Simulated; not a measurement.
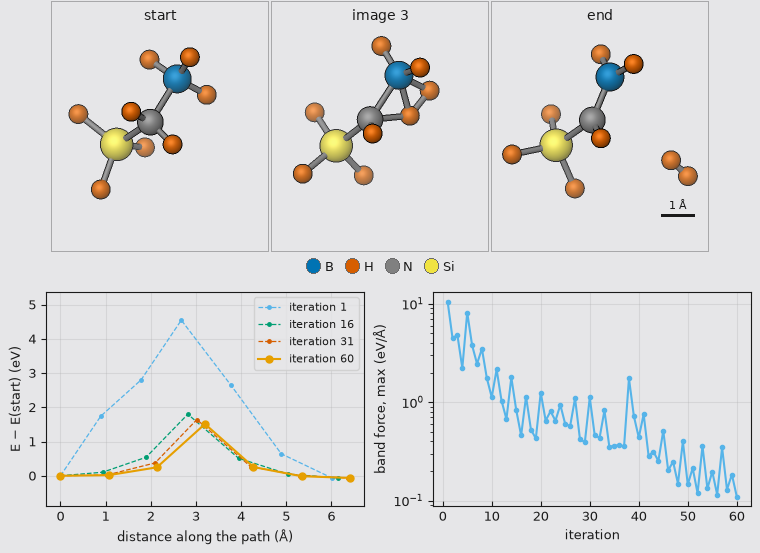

A nudged-elastic-band calculation for BSiNH$_{8}$. Images are numbered from 0 (start) to 6 (end). The plot follows the band through its iterations. Style: ball-and-stick. Shown from a free direction.

Method: RKS PBE-D4/6-31G*. Settings: 5 movable images; climbing image from the first iteration; force threshold 0.03 eV/Å; iteration limit 60; optimiser L-BFGS; starting path through a guess of the saddle point.

Question: Judge this run.

Answer: The result isn't final. The band hadn't converged when the run stopped after 60 iterations. The largest component of the band force went from 11 to 0.11 eV/Å. The barrier read from it is provisional, though the highest image hardly moved in the last two iterations. The first iteration put the highest image at 4.55 eV. Forward barrier 1.51 eV, backward barrier 1.58 eV, with image 3 at the top; the reaction energy is −0.06 eV.

Cost: 7.6 min on 1 thread of Arm Neoverse V2, on a shared host, peak memory 0.11 GiB.
